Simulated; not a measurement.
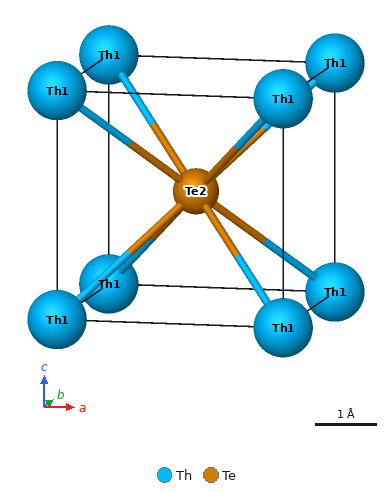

Figure 1. The structure (ball-and-stick view of the cell of the calculation, seen slightly off an axis; atoms are numbered from 1 in the order of the input). Near neighbours in the crystal (not all of them lie inside the picture): Th has 8 Te at 3.31 Å; Te has 8 Th at 3.31 Å.

# Density-of-states calculation, with input and output: ThTe

ThTe (2 atoms in the cell), computed with DFT PBE+U by linear response, scalar-relativistic, plane waves, PAW, no spin polarisation.

It belongs to a series of runs on one base structure; here: U by linear-response. Figures and captions count atoms from 1; the log counts them from 0 in places.

## Input file
```yaml
crystal:
  lattice:
    - [3.8270006763, 0.0, 0.0]
    - [0.0, 3.8270006763, 0.0]
    - [0.0, 0.0, 3.8270006763]
  atoms:
    - { symbol: Th, position: [0.0, 0.0, 0.0] }
    - { symbol: Te, position: [0.5, 0.5, 0.5] }
basis:
  ecutwfc: 420
  ecutrho_ratio: 4
kpoints:
  mp_grid: { grid: [6, 6, 6] }
hamiltonian:
  xc: pbe
  hubbard:
    sites: [{ species: Th, l: f, u_eff: linear-response }]
    lr: { qmesh: [2, 2, 2] }
scf:
  occupations: { method: gaussian, width: 0.05 }
output:
  forces: true
  stress: true
  eigenvalues: true
  populations: true
  hubbard: { sites: [{ species: Th, l: f }] }
  dos: { projected: true, de: 0.02 }
  write_density: true
  write_potential: true
  elf: true
  volumetric_format: npy
```

Machine: 4 threads of Arm Neoverse V1, 24 GiB of memory available, shared host.

Launch command:
```bash
dft run input.yaml --threads 4 --pin off --max-ram 6144MiB --backend cpu --events-out ev --progress --plain --runs-dir out
```

## What the program printed
```
Warning: output.stress: scf.convergence.dr2_threshold = 1e-7 eV (the SCF's general default) is looser than the 2e-10 eV advised for a printed stress (1e-10 eV for each atom of the cell: 2). What an SCF threshold leaves in a stress goes as its square root, and in the free energy as the threshold itself, and one threshold admits the most on a small cell: of the crystals measured, under no hybrid functional and no lock of the moments, on runs that ended without the residual-converged pass, on stresses that held no estimate of that error, the worst erred by over 100 MPa in a component at 1e-7 eV an atom and by under 5 at 1e-10. Set scf.convergence.dr2_threshold to 2e-10 eV or tighter. The threshold is an SCF's pass mark: one that does not reach it within its budget of iterations ends unconverged, or closes short of it on a stop that the run arms, and scf.convergence.dr2_threshold's page says what that costs each kind of run
Th: projections on atomic orbitals take those of the free atom [Xe 4f14 5d10] 5f0 6s2 6p6 6d2 7s2, of charge +0.00 (hamiltonian.pseudopotentials.projection_atoms); the dataset's partial waves leave at most 9.8e-5 of an orbital's norm unspanned inside its sphere
Te: projections on atomic orbitals take those of the free atom [Kr] 4d10 5s2 5p4, of charge +0.00 (hamiltonian.pseudopotentials.projection_atoms); the dataset's partial waves leave at most 7.8e-6 of an orbital's norm unspanned inside its sphere
Engine: dft, aarch64-unknown-linux-gnu
Pseudopotentials: kind: paw
Pseudopotential: Th, paw, valence charge 12, recommended cutoff 420 eV (normal), Th.paw
Pseudopotential: Te, paw, valence charge 16, recommended cutoff 420 eV (normal), Te.paw
Functional definition: PBE
  parameter kappa = 0.804
  parameter beta = 0.06672455060314922
  exchange = pbe_x(kappa = kappa, mu = beta*pi^2/3)
  correlation = pbe_c(beta = beta)
davidson cushion auto → on  (block headroom 4 < Hubbard manifold empty extent 7; pin scf.eigensolver.cushion to override)
LR-U cycle 1: input U_eff = [0.000] eV
Crystal: 2 atoms, lattice volume = 56.050 Å³
Basis set: ecut = 420 eV, 1045 PW (Γ), exchange–correlation on 54×54×54 points (8 copies of the dense FFT grid, shifted against one another)
Bands: 18, of which v1, the nominal top of the filled ones, is band 14 counted from 1 (13 counted from 0)
Symmetry: 48 space group operations
Space group: Pm-3m (ITA 221), of the structure as read, at distance tolerance 3.8e-5 Å
k-points: 20 of 216
Non-local potential: Th, projectors of the file, l = 0: 3, l = 1: 2, l = 2: 2, l = 3: 3
Non-local potential: Te, projectors of the file, l = 0: 2, l = 1: 2, l = 2: 2, l = 3: 2
PAW form: soft (Blöchl's): semilocal exchange-correlation on the pseudo side does not see the compensation charge
PAW one-centre angular grid: Th, 590 points (default); XC on 64 Gauss nodes
PAW one-centre angular grid: Te, 590 points (default); XC on 64 Gauss nodes
Initial density: superposition of atomic densities (chi_scale 0.1, normalization cell, long waves kept (reshape's long-wave potential 0.00 eV rms))
Initial wavefunctions: pseudopotential atomic-orbital guess
Functional: x = pbe(κ = 0.804, μ = 0.2195149727645171), c = pbe(β = 0.06672455060314922)
iter 1 solved again at ethr=7.18e-3 eV; its pass at ethr=1.00e-1 eV (dr2=2.01e0 eV) is discarded
SCF iter   1: F=—  HF=-20216.503997 eV  |F-HF|=—  |Δ(HF+E_count)|=         —  Δρ=3.86e-2  dr2=1.98e0  ethr=7.18e-3  ⟨swp⟩=3.5  Hψ=1943  notcnv=0
preconditioner: auto → Resta (q_TF=auto, 2.430 Å⁻¹)  ε∞=4.5  [insulator: Δε(μ)=0.433 eV  Ē_g=10.568 eV  σ=0.050 eV  W_gap=1.00  n_scr=18 (ndim 8)  ℏωp=19.8 eV  f_vac=0.000  D(μ)=0.00/eV (n_scr^D=0)  ε∞_Penn≈4.5]
SCF iter   2: F=—  HF=-20215.934895 eV  |F-HF|=—  |Δ(HF+E_count)|=   5.69e-1  Δρ=1.76e-2  dr2=2.75e-1  ethr=7.07e-3  ⟨swp⟩=4.0  Hψ=952  notcnv=0  defer=1
iter 3 solved again at ethr=4.62e-5 eV; its pass at ethr=9.82e-4 eV (dr2=1.29e-2 eV) is discarded
SCF iter   3: F=—  HF=-20215.860905 eV  |F-HF|=—  |Δ(HF+E_count)|=   7.40e-2  Δρ=5.00e-3  dr2=1.35e-2  ethr=4.62e-5  ⟨swp⟩=3.8  Hψ=1980  notcnv=0  defer=3
SCF iter   4: F=—  HF=-20215.856491 eV  |F-HF|=—  |Δ(HF+E_count)|=   4.41e-3  Δρ=9.88e-4  dr2=5.43e-4  ethr=4.62e-5  ⟨swp⟩=5.0  Hψ=1098  notcnv=0  defer=2
SCF iter   5: F=—  HF=-20215.856539 eV  |F-HF|=—  |Δ(HF+E_count)|=   4.81e-5  Δρ=2.87e-4  dr2=4.56e-5  ethr=1.94e-6  ⟨swp⟩=4.2  Hψ=1007  notcnv=0
SCF iter   6: F=—  HF=-20215.856544 eV  |F-HF|=—  |Δ(HF+E_count)|=   5.58e-6  Δρ=6.96e-5  dr2=4.32e-6  ethr=1.63e-7  ⟨swp⟩=3.2  Hψ=845  notcnv=0
SCF iter   7: F=—  HF=-20215.856544 eV  |F-HF|=—  |Δ(HF+E_count)|=   4.72e-8  Δρ=1.82e-5  dr2=1.89e-7  ethr=1.54e-8  ⟨swp⟩=4.2  Hψ=1004  notcnv=0
SCF iter   8: F=—  HF=-20215.856544 eV  |F-HF|=—  |Δ(HF+E_count)|=   4.31e-8  Δρ=3.92e-6  dr2=1.23e-8  ethr=6.75e-10  ⟨swp⟩=4.7  Hψ=1134  notcnv=0
SCF iter   9: F=—  HF=-20215.856544 eV  |F-HF|=—  |Δ(HF+E_count)|=   1.66e-9  Δρ=8.51e-7  dr2=3.43e-10  ethr=4.41e-11  ⟨swp⟩=4.1  Hψ=887  notcnv=0
SCF iter  10: F=—  HF=-20215.856544 eV  |F-HF|=—  |Δ(HF+E_count)|=  1.67e-10  Δρ=1.23e-7  dr2=1.20e-11  ethr=1.22e-12  ⟨swp⟩=4.8  Hψ=1198  notcnv=0
SCF iter  11: F=-20215.856544 eV  HF=-20215.856544 eV  |F-HF|=3.64e-12  |Δ(HF+E_count)|=  7.28e-12  Δρ=2.76e-8  dr2=7.46e-13  ethr=1.00e-12  ⟨swp⟩=2.0  Hψ=720  notcnv=0
SCF 1 converged in 11 iterations: F = -20215.856544 eV  dr2 = 7.46e-13
  greatest PAW one-centre occupation: 0.998 electrons in one spin orbital (limit 2), on the Te atom at site 1 (counted from 0), in its partial waves of l = 2
LR-U reference ψ shed before the perturbed-orbit SCFs — 0.01 GiB of wavefunction and exchange-operator storage released
NSCF: frozen V_eff on 20 k-points
NSCF: frozen V_eff on 80 k-points
DFPT response loops at q = (0, 0, -0.5) (fractional): preconditioner auto → Kerker (q_TF=auto, 2.430 Å⁻¹) (partly filled bands, converged f_vac=0.000); β = 1.00, the filter's whole step (`scf.mixing.beta` (0.50) is not read by the response loops under this deck's `scf.mixing.preconditioner`; to damp them name `kerker` or `kerker_dos`, under which they read `scf.mixing.beta`, and type it under 1.00, their step now; both keys bind the ground state too); Broyden in place of MSR1
NSCF: frozen V_eff on 80 k-points
DFPT response loops at q = (0, -0.5, -0.5) (fractional): mixed as the last ones told, above
NSCF: frozen V_eff on 20 k-points
DFPT response loops at q = (0, 0, 0) (fractional): mixed as the last ones told, above
NSCF: frozen V_eff on 40 k-points
DFPT response loops at q = (-0.5, -0.5, -0.5) (fractional): mixed as the last ones told, above
LR-U cycle 1: largest |computed − input| of the U and V asked for = 1.6288 eV
LR-U result after 1 cycle(s), on the 2×2×2 q mesh at shift [0, 0, 0]:
  orbit [0]: n₀ = 0.4967, χ₀ = -0.2785 eV⁻¹, χ = -0.1917 eV⁻¹, U = 1.629 eV (written back: yes)
  q = [0.0000, 0.0000, 0.0000], weight 0.1250: sites [0] shifted on 20 pairs of k-points with 18 bands, 5 passes, the loops' stops and last bands leave some 7.2e-5 eV⁻¹ in χ
  q = [0.0000, 0.0000, -0.5000], weight 0.3750: sites [0] shifted on 40 pairs of k-points with 18 bands, 4 passes, the loops' stops and last bands leave some 9.2e-5 eV⁻¹ in χ
  q = [0.0000, -0.5000, -0.5000], weight 0.3750: sites [0] shifted on 40 pairs of k-points with 18 bands, 4 passes, the loops' stops and last bands leave some 1.2e-4 eV⁻¹ in χ
  q = [-0.5000, -0.5000, -0.5000], weight 0.1250: sites [0] shifted on 20 pairs of k-points with 18 bands, 4 passes, the loops' stops and last bands leave some 1.8e-4 eV⁻¹ in χ
SCF iter   1: F=—  HF=-20216.093626 eV  |F-HF|=—  |Δ(HF+E_count)|=         —  Δρ=3.81e-2  dr2=1.67e0  ethr=3.10e-3  ⟨swp⟩=5.4  Hψ=1664  notcnv=0
preconditioner: auto → Resta (q_TF=auto, 2.430 Å⁻¹)  ε∞=4.2  [insulator: Δε(μ)=0.594 eV  Ē_g=11.093 eV  σ=0.050 eV  W_gap=1.00  n_scr=18 (ndim 8)  ℏωp=19.8 eV  f_vac=0.000  D(μ)=0.00/eV (n_scr^D=0)  ε∞_Penn≈4.2]
SCF iter   2: F=—  HF=-20215.598390 eV  |F-HF|=—  |Δ(HF+E_count)|=   4.95e-1  Δρ=1.75e-2  dr2=2.47e-1  ethr=3.10e-3  ⟨swp⟩=2.8  Hψ=735  notcnv=0  defer=2
SCF iter   3: F=—  HF=-20215.516567 eV  |F-HF|=—  |Δ(HF+E_count)|=   8.18e-2  Δρ=4.67e-3  dr2=1.14e-2  ethr=8.83e-4  ⟨swp⟩=2.1  Hψ=530  notcnv=0  defer=4
SCF iter   4: F=—  HF=-20215.513153 eV  |F-HF|=—  |Δ(HF+E_count)|=   3.41e-3  Δρ=8.42e-4  dr2=2.83e-4  ethr=4.07e-5  ⟨swp⟩=2.6  Hψ=775  notcnv=0  defer=4
SCF iter   5: F=—  HF=-20215.513241 eV  |F-HF|=—  |Δ(HF+E_count)|=   8.84e-5  Δρ=9.57e-5  dr2=3.79e-6  ethr=1.01e-6  ⟨swp⟩=2.2  Hψ=524  notcnv=0  defer=4
SCF iter   6: F=—  HF=-20215.513243 eV  |F-HF|=—  |Δ(HF+E_count)|=   1.31e-6  Δρ=1.39e-5  dr2=9.31e-8  ethr=3.57e-10  ⟨swp⟩=11.1  Hψ=3320  notcnv=0
SCF iter   7: F=-20215.513243 eV  HF=-20215.513243 eV  |F-HF|=2.84e-10  |Δ(HF+E_count)|=   1.26e-8  Δρ=1.97e-6  dr2=1.89e-9  ethr=3.32e-10  ⟨swp⟩=7.0  Hψ=2276  notcnv=0
SCF 2 converged in 7 iterations: F = -20215.513243 eV  dr2 = 1.89e-9
SCF converged after 7 iterations
Free energy (F): -20215.513243 eV
Harris-Foulkes:  -20215.513243 eV  (|F-HF|=2.84e-10)
Internal energy: -20215.513243 eV  (E = F + TS)
E sigma→0 (E₀):  -20215.513243 eV
Fermi energy:    15.813623 eV
--- Per-component energies (eV) ---
  E_band       = -174.003181
  E_kinetic    = 407.604229
  E_local      = -1341.201606  (includes V_loc(G=0)·N_el)
  E_nonlocal   = -154.389941
  E_hartree    = 812.171023
  E_xc         = -515.128117
  E_vxc        = -284.549493  (∫ρ·V_xc dr)
  E_hubbard    = 0.303163  (on-site DFT+U / exact-exchange correction)
  E_vhub       = 0.292177  (the Hubbard potential's part of the band-sum identity)
  E_paw        = -16710.382204  (= ΣΔE_a)
  E_vpaw       = -426.099984  (= ΣTr[D̂ρ^β])
  E_aug_tail   = -0.000185  (compensation charges beyond the density's cutoff)
  E_ewald      = -2714.489603
  E_smearing   = -0.000000  (= −TS)
  E_closure    = 0.000000  (closes the sum)
  Σ components = -20215.513243   (vs F -20215.513243, Δ=0.00e0)
--- Forces (eV/Å), atoms counted from 1 ---
  atom   1  Th     0.00000000     0.00000000     0.00000000
  atom   2  Te     0.00000000    -0.00000000     0.00000000
  max |Σ_I F_I| component: 2.95e-29 eV/Å
--- Stress (GPa, compression-positive) ---
        2.607553       0.000000       0.000000
        0.000000       2.607553       0.000000
        0.000000       0.000000       2.607553
  P = ⅓ Tr σ = 2.6076 GPa (26.076 kbar)
--- Band table (eV; the first three rows and the last of 20) ---
  k-point 0: bands = ["-24.6430", "-21.7603", "-21.7603", "-21.7603", "-21.7563", "-21.7563", "-2.2411", "-2.2411", "-2.2411", "2.5926", "13.5693", "13.5693", "13.8231", "13.8231", "13.8231", "17.3136", "17.5967", "17.5967"]
  k-point 1: bands = ["-24.6344", "-21.7609", "-21.7609", "-21.7603", "-21.7562", "-21.7544", "-2.5215", "-2.2148", "-2.2148", "2.9756", "11.9526", "13.5555", "13.5555", "13.7451", "14.7946", "17.3970", "17.5202", "17.5202"]
  k-point 2: bands = ["-24.6172", "-21.7619", "-21.7619", "-21.7601", "-21.7559", "-21.7506", "-3.0032", "-2.1614", "-2.1614", "3.7777", "10.0170", "13.0462", "13.0462", "14.1954", "16.5184", "16.8675", "17.5498", "17.5498"]
  k-point 19: bands = ["-24.5439", "-21.7648", "-21.7648", "-21.7648", "-21.7446", "-21.7446", "-2.7575", "-2.7575", "-2.7575", "4.5976", "9.8353", "9.8353", "9.8353", "17.6524", "17.6524", "17.6524", "18.2346", "18.2813"]
Occupation matrices written to [file]
--- Löwdin populations: 2 sites ---
  site symbol       q [e]
     0     Th     12.1773
     1     Te     15.7552
  spilling = 0.002412 (of n_electrons = 28.000000)
--- Occupation matrices: 1 shell (run DFT+U table (all-electron-ortho-atomic); ε = 1.84e-4) ---
  Th0 f_5F: site group Oh (m-3m)
  Th0 f_5F -      Tr n = 0.1929  λ = 0.014 0.014 0.014 0.032 0.032 0.032 0.056  [3× z(x2-y2) 0.33 (T2u 1.00) T2u(1.00) | 3× z3 0.33 (T1u 1.00) T1u(1.00) | xyz 1.00 (A2u 1.00) A2u(1.00)]
  Tr n, λ and their labels are of the run-group-symmetrised matrices; stabiliser: 96 of 96 elements of G0×{1,Θ} (closed), max defect 1.8e-16 at τ = 3.9e-5
```

## File populations.tsv
```
# site	symbol	l	j	q
# orbitals = lowdin
# n_electrons = 28.000000
# spilling = 0.002412
# projection_atom_Th: [Xe 4f14 5d10] 5f0 6s2 6p6 6d2 7s2
# projection_atom_Te: [Kr] 4d10 5s2 5p4
0	Th	0_6S	-	1.950252
0	Th	0_7S	-	0.571624
0	Th	1_6P	-	5.956654
0	Th	2_6D	-	3.307161
0	Th	3_5F	-	0.391577
1	Te	0_5S	-	1.614500
1	Te	1_5P	-	4.145272
1	Te	2_4D	-	9.995431
```

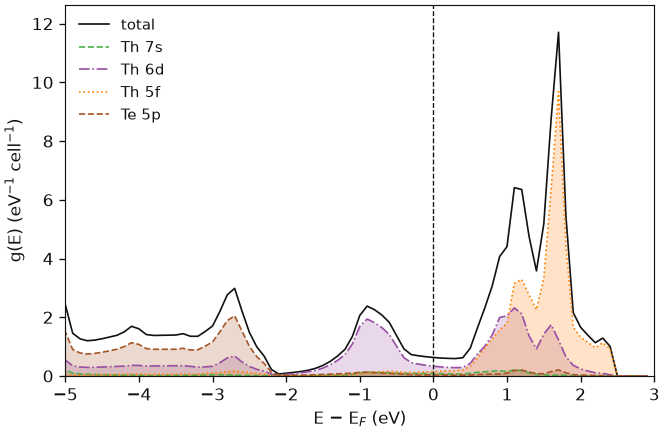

Figure 2. Density of states (projected on Löwdin-orthogonalised atomic shells), with energies from the Fermi level. There are states at the Fermi level: a metal at this level of theory.

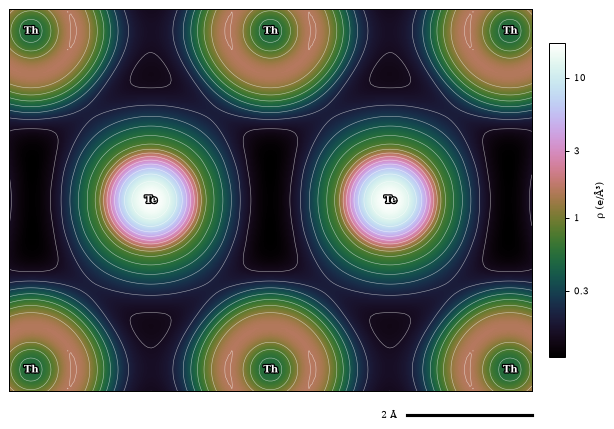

Figure 3. Valence electron density on the (011) plane of the conventional cell. The plane passes through Th and Te nuclei. Th–Te (3.31 Å): ρ at the midpoint is about 0.19 e/Å³. Away from the nuclei the density in this plane falls to 0.1 e/Å³ at its lowest. Core electrons are frozen (PAW), so the fields are smoothed inside the atomic spheres.

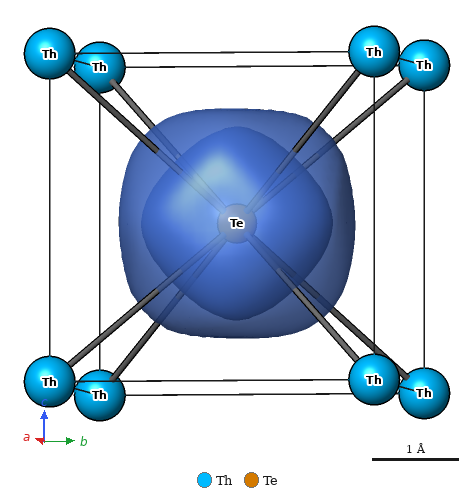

Figure 4. Isosurface of the ELF at 0.55 (blue), seen at an oblique angle. Core shells and regions of very low density are left out. Sticks mark near contacts. The outline is the cell set on symmetry axes. Along the contacts the grid gives the following. Th–Te (3.31 Å): the ELF peaks at about 0.65 in the valence shell of Te, 1.2 Å from its nucleus, and drops to about 0.15 between the two atoms (a polar contact without a shared pair, in a metal).

## Results in brief

- outcome: converged
- space group (tolerance 0.01 Å): Pm-3m (221)
- electrons treated: 28
- free energy: −20215.5132 eV
- Fermi energy: 15.814 eV
- gap on the k-point mesh: none (metallic)
- pressure: 2.61 GPa
- largest force (length of the vector): under 0.001 eV/Å
- wall time: 7.6 s (CPU time 27 s)
- peak memory: 0.47 GiB

Warnings of the run: the SCF threshold is looser than advised for the printed stress. Spin–orbit coupling is left out, which matters for Th.
